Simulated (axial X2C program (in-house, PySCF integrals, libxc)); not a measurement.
# Relativistic diatomic calculation for CsLi⁻

System: CsLi⁻, single determinant with M_S = 1/2 and |Λ| = 1 (not the lowest found).
Method: PBE0, spin-free X2C-1e, Cs dyall-acv3z, Li dyall-av3z (cores contracted) (axial X2C program (in-house, PySCF integrals, libxc)).

Input file:
```
{"zs": [55, 3], "q": -1, "bas": ["dyall-acv3z", "dyall-av3z"], "levels": ["PBE0", "HF", "BHandHLYP"], "cc": true, "r0": 3.65, "thr": -2.0, "nmax": 90, "npts": 10, "nst": 2, "ntry": 6}
```

The line is the task of a batch: nuclear charges, charge, bases, the levels to run, a first guess of the distance and further settings. This report covers PBE0 without spin-orbit coupling. The log is that of the reference distance 4.154 Å, started from orbitals converged before.

Hardware: 1 thread of AMD EPYC (Zen 3), 24 GiB of memory available, shared host.

Launched within a batch (the task file carries these settings):
```bash
python <driver script> task.json out
```

The program's output:
```
spin-free X2C-1e  PBE0
basis functions 202  fitting functions 976  grid points 5091
iter        total energy     max residual
   1      -7793.316613952     4.30e-05
   2      -7793.316614060     3.82e-05
   3      -7793.316614181     2.54e-05
   4      -7793.316614206     2.00e-05
   5      -7793.316614225     1.65e-05
   6      -7793.316614241     8.32e-06
   7      -7793.316614248     7.84e-06
converged
one-electron -10698.11233579  Coulomb 3079.72335728  exact exchange -48.29369139  xc functional -147.65326062  nuclear repulsion 21.01931627
```

The points of the curve:

```csv
R (Å),E (hartree),"dipole (D; origin at the first atom, positive when the second is positive)",highest filled (eV),lowest empty (eV)
3.905,−7793.318153,5.20,0.12,−0.14
4.029,−7793.317512,5.22,0.12,−0.16
4.154,−7793.316614,5.16,0.12,−0.18
4.299,−7793.315349,4.96,0.12,−0.18
4.445,−7793.313960,4.64,0.13,−0.17
4.632,−7793.312105,4.14,0.14,−0.15
```

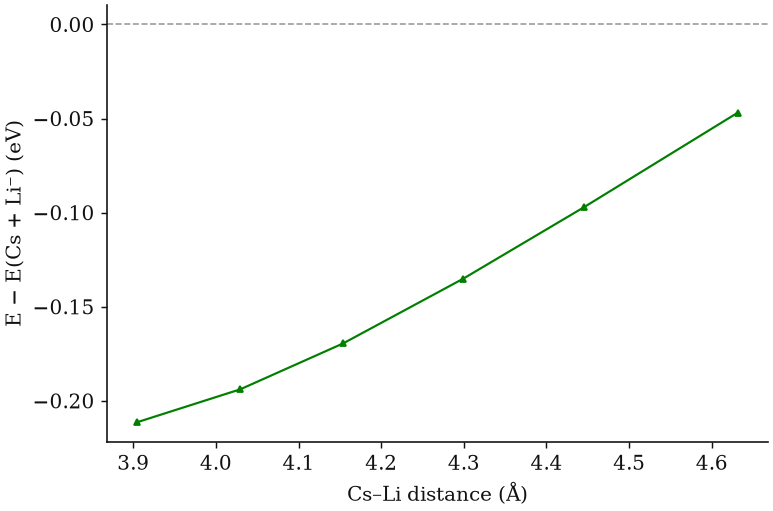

**Figure 1.** Energy at 6 bond lengths, for one set of occupations held fixed; the line joins the points. The lowest point is at 3.90 Å, the end of the range, so no minimum is bracketed. The lowest point lies 0.21 eV below Cs + Li⁻.

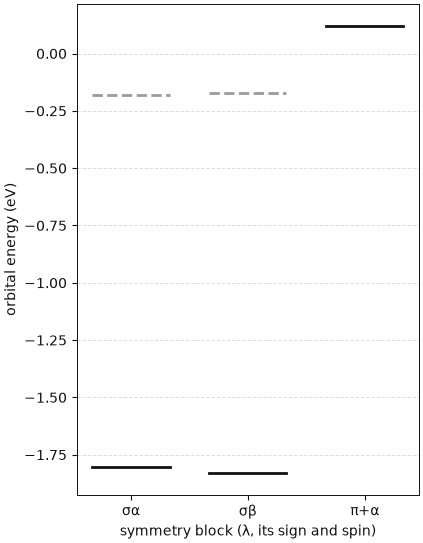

**Figure 2.** Orbital energies near the frontier at 4.15 Å, filled (solid) and empty (dashed); a label such as π−α means λ = −1 and α spin. The highest filled orbital (π+α; 97 % Cs p, 2 % Li p) lies at 0.12 eV, the lowest empty one (σα; 33 % Cs s, 32 % Cs p) at −0.18 eV. A filled level above zero is held only by the finite basis .

Summary:

```
                    quantity                                      value
                     outcome  converged; a filled level lies above zero
largest ⟨S²⟩ along the curve                                       0.99
                   wall time                                      6.9 s
                 peak memory                                   0.75 GiB
```

Notes:

The highest filled level (PBE0, up to 0.14 eV) lies above zero. That is common for anions, where the functional's self-interaction leaves the outer electrons unbound; only the finite basis holds them, so such levels depend on it. ⟨S²⟩ reaches 0.99 where a pure state of this multiplicity has 0.75, so the determinant is spin-contaminated. Caveats: 6 of the 10 points asked for were kept; at every distance an empty level lies below a filled one, since the occupations are held fixed.
